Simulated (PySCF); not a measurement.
**Property calculation of BH3F (charge −1)**

- system: BH3F, charge −1, SMILES [BH3-]F
- method: MP2/ANO-pVDZ, RHF (PySCF 2.14.0)

The geometry comes from this level: GFN2-xTB.

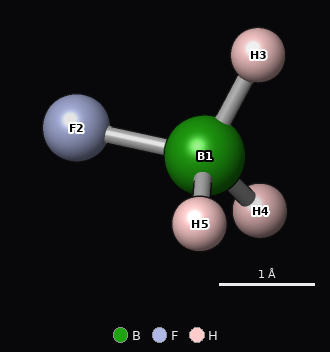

*The structure (ball-and-stick view, seen at a tilt; atoms are numbered from 1 in the order of the input).*

Bond lengths as drawn: B–F 1.45 Å and B–H 1.23 Å.

The input (input.py):
```python
import numpy
from pyscf import gto, scf, mp, lo

mol = gto.M(
    atom='start.xyz',
    basis='ano-pvdz',
    spin=0,
    verbose=3,
    max_memory=1860,
    charge=-1,
)

mf = scf.RHF(mol)
mf.kernel()

pt = mp.MP2(mf).run()
e_final = pt.e_tot
print('E(%s) = %.9f' % ('MP2', e_final))
dip = mf.dip_moment()
pop, q = mf.mulliken_pop()
quad = mf.quad_moment()
occ = mf.mo_coeff[:, mf.mo_occ > 0]
iaos = lo.vec_lowdin(lo.iao.iao(mol, occ), mf.get_ovlp())
c = iaos.T @ mf.get_ovlp() @ occ
pop_iao, q_iao = scf.hf.mulliken_pop(lo.iao.reference_mol(mol), (c * mf.mo_occ[mf.mo_occ > 0]) @ c.T, numpy.eye(c.shape[0]), verbose=0)
print('IAO charges', numpy.round(q_iao, 4))
dm_corr = pt.make_rdm1(ao_repr=True)
dip_corr = mf.dip_moment(mol, dm_corr)
```

File start.xyz:
```
5
BFH3
B     -0.035750     0.029280    -0.033890
F      0.855550    -0.717910     0.826970
H     -1.067340     0.264210     0.588100
H     -0.274560    -0.651290    -1.027540
H      0.522090     1.075700    -0.353640
```

Launch command:
```bash
OMP_NUM_THREADS=1 python input.py
```

Log:
```
converged SCF energy = -125.942982508112
E(RMP2) = -126.283629567412  E_corr = -0.340647059300661
E(SCS-RMP2) = -126.28106470561  E_corr = -0.338082197498684
E(MP2) = -126.283629567

WARN: System has nonzero charge -1; the dipole moment is origin-dependent.
Location of origin: [0. 0. 0.]

Dipole moment(X, Y, Z, Debye): -0.91003,  0.76156, -0.87707
 ** Mulliken pop  **
pop of  0 B 1s            2.00057
pop of  0 B 2s            0.75705
pop of  0 B 3s            0.01662
pop of  0 B 2px           0.69674
pop of  0 B 2py           0.75577
pop of  0 B 2pz           0.71017
pop of  0 B 3px           0.01302
pop of  0 B 3py           0.00713
pop of  0 B 3pz           0.01167
pop of  0 B 3dxy          0.04121
pop of  0 B 3dyz          0.05149
pop of  0 B 3dz^2         0.04137
pop of  0 B 3dxz          0.04823
pop of  0 B 3dx2-y2       0.04888
pop of  1 F 1s            1.99997
pop of  1 F 2s            1.92077
pop of  1 F 3s           -0.00116
pop of  1 F 2px           1.86578
pop of  1 F 2py           1.89171
pop of  1 F 2pz           1.87165
pop of  1 F 3px          -0.00322
pop of  1 F 3py          -0.00394
pop of  1 F 3pz          -0.00338
pop of  1 F 3dxy          0.00141
pop of  1 F 3dyz          0.00136
pop of  1 F 3dz^2         0.00101
pop of  1 F 3dxz          0.00170
pop of  1 F 3dx2-y2       0.00098
pop of  2 H 1s            1.08118
pop of  2 H 2s           -0.00950
pop of  2 H 2px           0.00666
pop of  2 H 2py           0.00268
pop of  2 H 2pz           0.00380
pop of  3 H 1s            1.08157
pop of  3 H 2s           -0.00950
pop of  3 H 2px           0.00233
pop of  3 H 2py           0.00439
pop of  3 H 2pz           0.00640
pop of  4 H 1s            1.08185
pop of  4 H 2s           -0.00952
pop of  4 H 2px           0.00339
pop of  4 H 2py           0.00713
pop of  4 H 2pz           0.00260
 ** Mulliken atomic charges  **
charge of    0B =     -0.19991
charge of    1F =     -0.54465
charge of    2H =     -0.08481
charge of    3H =     -0.08519
charge of    4H =     -0.08544
Traceless quadrupole moment (Debye*A):

IAO charges [-0.0719 -0.5421 -0.1285 -0.1287 -0.1288]

WARN: System has nonzero charge -1; the dipole moment is origin-dependent.
Location of origin: [0. 0. 0.]

Dipole moment(X, Y, Z, Debye): -0.88493,  0.74057, -0.85288
```

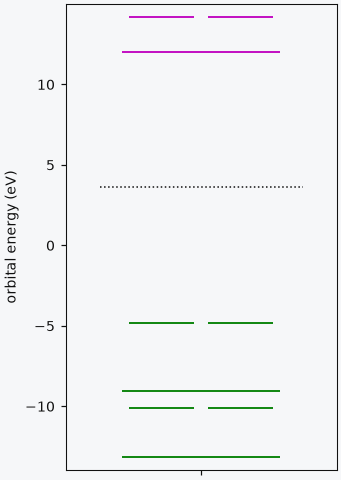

*Orbital energies near the frontier (SCF reference); the dotted line parts filled from empty levels, and levels within 0.02 eV of each other stand side by side.*

Highest filled −4.81 eV, lowest empty 12.04 eV, 16.85 eV apart.

Results in brief:

```csv
quantity,value
outcome,converged
total energy,−126.283630 hartree
SCF energy,−125.942983 hartree
correlation energy,−0.340647 hartree
basis functions,43
HOMO of the SCF reference,−4.81 eV
LUMO of the SCF reference,12.04 eV
hardware,"1 thread of Intel Xeon (Granite Rapids), 64 GiB of memory available, shared host"
wall time,12 s
peak memory,0.13 GiB
```
